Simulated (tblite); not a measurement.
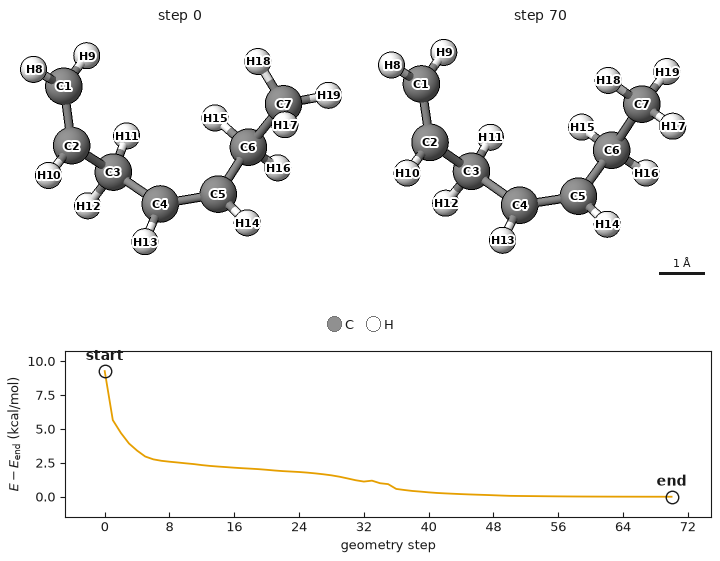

First and last geometry of a relaxation of C$_{7}$H$_{12}$, with the history of the run. Style: ball-and-stick. Shown face on.

The calculation used tblite, GFN2-xTB geometry optimisation, gas phase. 

**Read the history and describe the run.**

It converged. Over 70 geometry steps the energy falls by 9.27 kcal/mol. The atom that moves furthest after the best rigid fit is H19 (0.73 Å). Largest moves by element: H 0.73 Å, C 0.10 Å. Among the contacts that change: C3–C4 1.452 → 1.501 Å, C4–H13 1.126 → 1.084 Å, C3–H12 1.129 → 1.096 Å, C7–H17 1.111 → 1.088 Å. Bond angles that change, for instance: C4–C3–H11 117.9° → 111.6°, C7–C6–H15 103.6° → 109.3°, H8–C1–H9 121.5° → 116.2°. Among other motions, groups turn about C6–C7 by about 45°. The run took 0.36 s on 1 thread of Intel(R) Xeon(R) Platinum 8488C, on a shared host.
